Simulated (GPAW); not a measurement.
# Polarising Mo2NO2 MXene monolayer with a field along the normal

The dipole of the cell at several fields, atoms fixed. What does the strongest field give, and what length does the slope stand for?

How it was computed: GPAW 26.7.0, plane waves (500 eV), PAW setups, PBE, 12×12 mesh, a dipole layer in the vacuum; geometry relaxed without an applied field with GPAW. The cell's area is 6.86 Å², and e/ε0 = 180.95 V Å.

Results, with one row withheld:

```tsv
field (V/Å)	dipole (e Å)
−0.2	−0.0491
−0.1	−0.0245
−0.05	−0.0123
0.05	0.0123
0.1	0.0245
0.2	0.0491
0.3	?
```

**Question.** What is the dipole at 0.3 V/Å?

**Working.** A line through the 6 points has the slope α = 0.245 e Å per V/Å and the intercept p₀ = 0.0000 e Å (r.m.s. residual 3.1e−05). At 0.3 V/Å it gives p = 0.0000 + 0.245 × 0.3 = 0.0736 e Å; the run gives 0.0736 e Å, so the response stays linear to 0.0 % of the induced part. Dividing by ε0 and the area: α/(ε0 A) = 0.245 × 180.95 / 6.86 = 6.48 Å, against 5.39 Å between the outer nuclei.

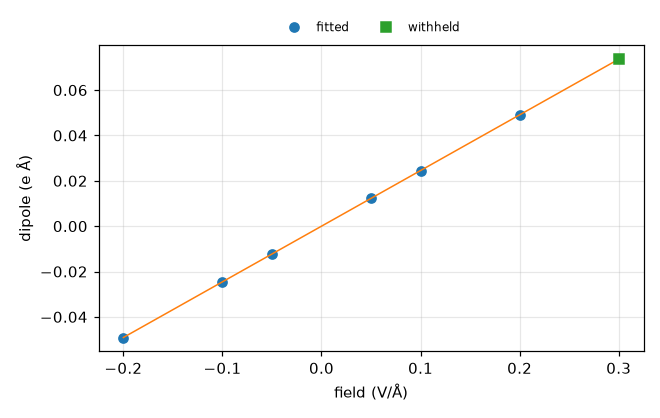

The line and the withheld run.

**Limits.** This is the electronic response alone; ions that move would add to it in polar layers. No run was spin-polarised, so magnetic states weren't tested.

Measured cost of this study's runs, whether or not they are used above (GPAW, PBE, Mo2NO2, 5 atoms, k-mesh 12×12), all on 1 thread of Arm Neoverse V1, shared host:

| run | cutoff | runs | wall time |
| --- | --- | --- | --- |
| relaxation | 600 eV | 1 | 24 min |
| whole script | 500 eV | 8 | 52 s to 4.2 min each |

[Logs are printed without paths, hosts, clocks, repeated set-up lines and the standing remarks that a program may print on its own settings, such as how far it seeks lower states.]
